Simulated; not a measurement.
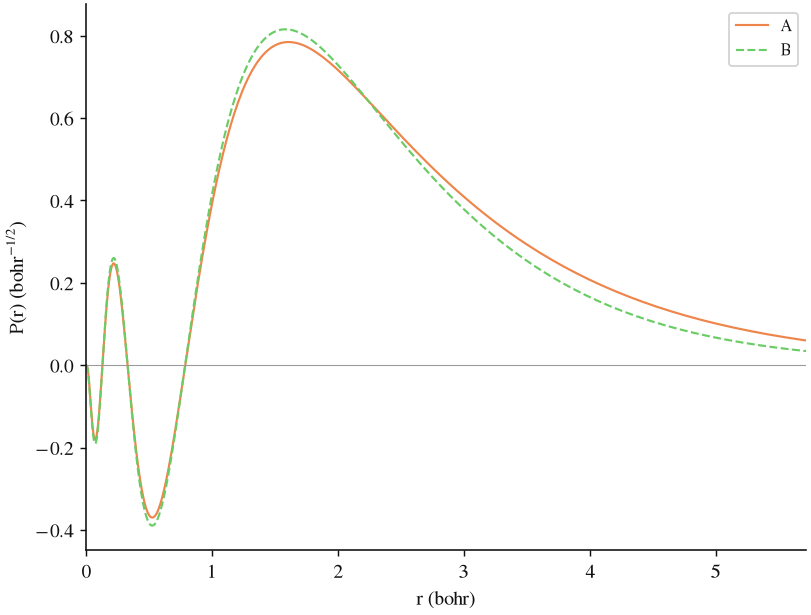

Two charge states of bohrium were computed: Bh in [Rn] 5f14 6d5 7s2; Bh⁺ in [Rn] 5f14 6d4 7s2. All numbers are computed, not measured: non-relativistic Kohn-Sham, PBE, spin-unpolarised, spherical densities, point nucleus (the in-house radial solver).

The plot shows P(r) = r R(r) of the 6d orbital in both runs.

### Assign A and B.

A is Bh in [Rn] 5f14 6d5 7s2 (⟨r⟩ = 2.04 bohr, eigenvalue −7.33 eV); B is Bh⁺ in [Rn] 5f14 6d4 7s2 (⟨r⟩ = 1.93 bohr, eigenvalue −16.3 eV). Fewer electrons screen less, so the orbital shrinks.

Time and hardware: two timed runs behind this needed 0.2 s of wall time each, on one thread (processor not recorded).
